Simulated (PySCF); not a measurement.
**Excited-state calculation, with input and output: C₅H₁₀O₃**

C₅H₁₀O₃, SMILES OCC1COCOC1, computed with TDDFT PBE0/def2-SVPD, vertical, IEF-PCM water (non-equilibrium linear response), core orbitals frozen in the response (PySCF 2.14.0).

The geometry comes from this level: PBE0-D3(BJ)/def2-SVP. It belongs to a series of runs on one base structure; here: solvent water.

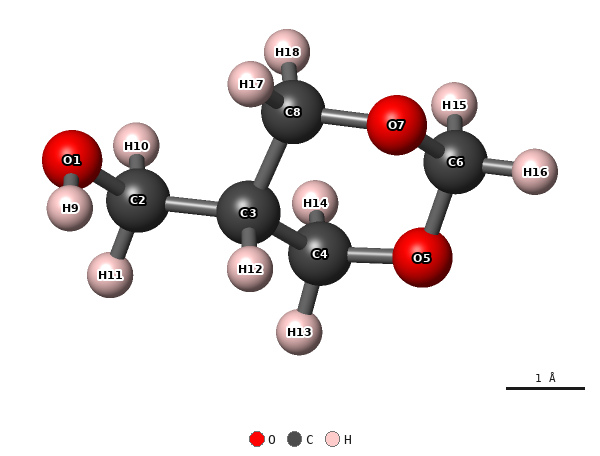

Fig. 1: The input geometry (ball-and-stick view, seen at a tilt; atoms are numbered from 1 in the order of the input). Bond lengths as drawn: C–C 1.52 to 1.53 Å, C–H 1.10 to 1.12 Å, C–O 1.39 to 1.41 Å and H–O 0.96 Å.

## Input
```
{"job": {"kind": "uv", "xc": "PBE0", "basis": "def2-SVPD", "solvent": "water", "nstates": 6, "ntriplets": 0}, "charge": 0, "multiplicity": 1}
O     -2.202994     1.064413     1.395579
C     -1.841327     0.268759     0.298981
C     -0.404435    -0.220408     0.367550
C     -0.008850    -1.050985    -0.848756
O      1.348631    -1.409357    -0.789131
C      2.170041    -0.293668    -0.661999
O      1.911383     0.441053     0.487059
C      0.591691     0.926334     0.498698
H     -2.136902     0.524063     2.190090
H     -1.975093     0.900769    -0.595654
H     -2.521515    -0.598476     0.174012
H     -0.283327    -0.868908     1.255913
H     -0.588151    -1.984597    -0.909542
H     -0.210382    -0.468391    -1.774641
H      2.052079     0.360423    -1.558889
H      3.204942    -0.655083    -0.598391
H      0.442782     1.481079     1.434212
H      0.438762     1.640666    -0.340270
```

The first line tells a small driver script what to run in PySCF; the rest is the geometry in Å.

Hardware: 1 CPU thread, shared host.

Run as:
```bash
OMP_NUM_THREADS=1 python <driver script> task.json out
```

## Output
```
coarse grid: 14888 points
cycle   1  E = -421.2585295546  dE =  1.166e+00  |g| = 8.189e-01  |ddm| = 6.115e+00
cycle   2  E = -421.1365685757  dE =  1.220e-01  |g| = 1.163e+00  |ddm| = 2.370e+00
cycle   3  E = -421.3818594095  dE = -2.453e-01  |g| = 7.763e-02  |ddm| = 1.372e+00
cycle   4  E = -421.3828891410  dE = -1.030e-03  |g| = 3.142e-02  |ddm| = 1.658e-01
cycle   5  E = -421.3831149893  dE = -2.258e-04  |g| = 7.165e-03  |ddm| = 5.914e-02
cycle   6  E = -421.3831255586  dE = -1.057e-05  |g| = 1.603e-03  |ddm| = 1.509e-02
cycle   7  E = -421.3831260088  dE = -4.502e-07  |g| = 4.927e-04  |ddm| = 2.561e-03
final grid: 143384 points
cycle   8  E = -421.4613389115  dE = -6.476e-05  |g| = 1.442e-02  |ddm| = 2.085e-01
cycle   9  E = -421.4612981002  dE =  4.081e-05  |g| = 2.078e-02  |ddm| = 4.363e-02
cycle  10  E = -421.4613790397  dE = -8.094e-05  |g| = 1.021e-03  |ddm| = 2.499e-02
cycle  11  E = -421.4613792729  dE = -2.332e-07  |g| = 2.512e-04  |ddm| = 1.932e-03
cycle  12  E = -421.4613792872  dE = -1.430e-08  |g| = 6.000e-05  |ddm| = 6.652e-04
cycle  13  E = -421.4613792879  dE = -6.613e-10  |g| = 2.671e-05  |ddm| = 2.145e-04
```

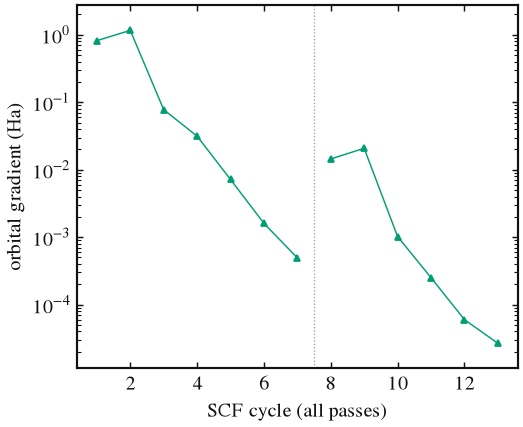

Fig. 2: Convergence of the self-consistent field: orbital gradient against the SCF cycle. The dotted line marks the change from a coarse to the final integration grid. The first 7 cycles use a coarse grid, the final grid takes over at cycle 8, and the field converges after 13 cycles in all.

```
converged SCF energy = -421.4613792879

Static polarisability (au): isotropic 95.583, principal 91.915 94.539 100.294

Singlet excitations
state   eV       nm        f      main configurations
  1   7.3401    168.9   0.00809   H-2->L 0.34, H-1->L 0.28, H->L 0.25
  2   7.5267    164.7   0.00412   H->L 0.55, H-1->L 0.19, H->L+1 0.15
  3   7.6523    162.0   0.00010   H-1->L+1 0.31, H-1->L 0.29, H-2->L 0.25
  4   7.8341    158.3   0.00779   H->L+1 0.61, H->L 0.12, H-1->L+1 0.11
  5   7.9817    155.3   0.03995   H-1->L+1 0.37, H-2->L 0.20, H-1->L 0.11
  6   8.0130    154.7   0.01925   H->L+2 0.90
```

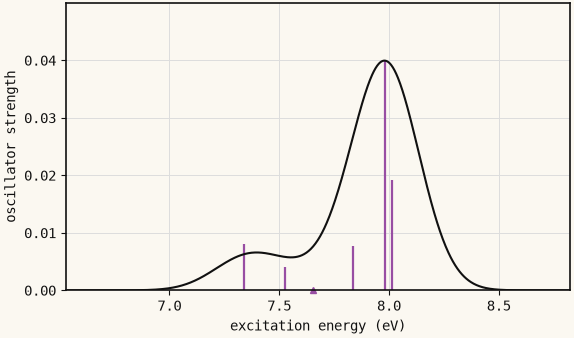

Fig. 3: Computed excitations as sticks (degenerate states added up, dark ones marked on the axis), with a Gaussian envelope of 0.35 eV full width at half maximum, scaled to the tallest. Of the 6 states the lowest lies at 7.34 eV (f = 0.008); the strongest line is at 7.98 eV, or 155 nm (f = 0.040).

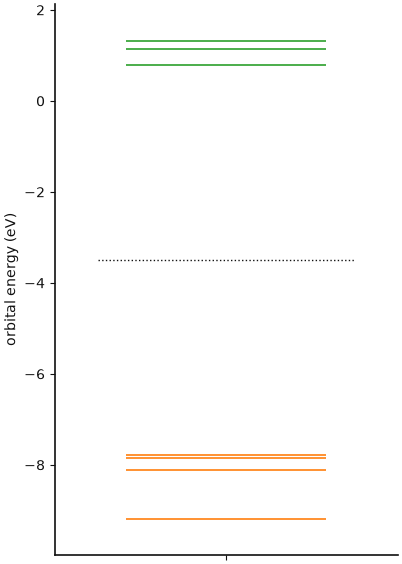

Fig. 4: Orbital energies near the frontier; the dotted line parts filled from empty levels, and levels within 0.02 eV of each other stand side by side. Highest filled −7.78 eV, lowest empty 0.79 eV, 8.57 eV apart.

## Key numbers

- outcome: converged
- total energy: −421.461379 hartree
- HOMO: −7.78 eV
- LUMO: 0.79 eV
- dipole moment: 1.91 D
- mean polarisability: 95.58 a.u.
- lowest excitation: 7.34 eV
- wall time: 40 s
- peak memory: 1.1 GiB

Hardware: one thread of Intel Xeon Platinum 8375C. The machine was shared with other jobs.
